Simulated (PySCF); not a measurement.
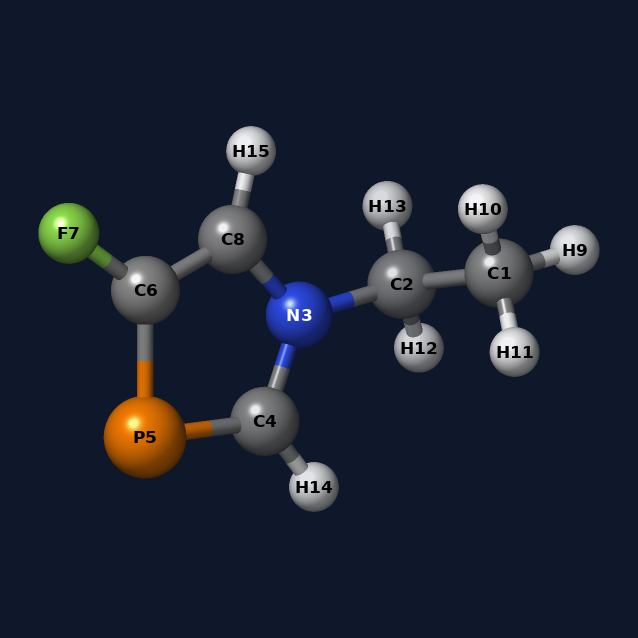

The geometry was computed by an optimisation with PBE0-D3(BJ)/def2-SVP. No frequency run is at hand to confirm it as a minimum. Method: B3LYP/pcJ-1 indirect spin-spin coupling, non-relativistic, gas phase (PySCF 2.14.0). Isotopes: 13C, 19F, 1H, 15N, 31P.

Give the spin–spin coupling constants of these pairs, with the number of bonds between them: C4/P5, N3/C6, N3/H14, P5/F7, F7/C8, C2/P5, C4/F7, F7/H15.

```csv
pair,bonds apart,J (Hz)
"C4, P5",1,−68.2
"N3, C6",2,−11.2
"N3, H14",2,−1.9
"P5, F7",2,10.4
"F7, C8",2,25.5
"C2, P5",3,−3.1
"C4, F7",3,6.9
"F7, H15",3,0.5
```

Density functionals are unreliable for couplings to fluorine, so those rows may be far off.

The B3LYP/pcJ-1 indirect spin-spin coupling run behind this (15 atoms in its input) needed 3 min on one thread of Arm Neoverse N1, with a peak memory of 1.2 GiB. The host was shared with other jobs, which can slow a run.
